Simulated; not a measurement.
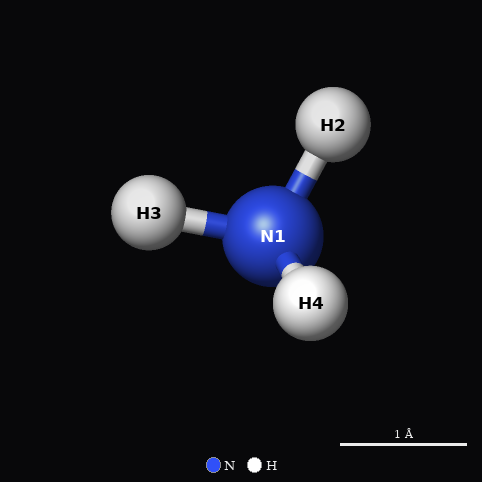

Atoms carry their numbers in the input. Computed geometry: PBE0-D4/def2-TZVP optimisation.

List the bonds and their lengths.

```
 bond  length (Å)
N1–H2       1.013
N1–H3       1.013
N1–H4       1.013
```

Time and hardware: the PBE0-D4/def2-TZVP relaxation behind this (4 atoms in its input) took 0.8 s of wall time on 4 threads (processor not recorded). The program was a development build.
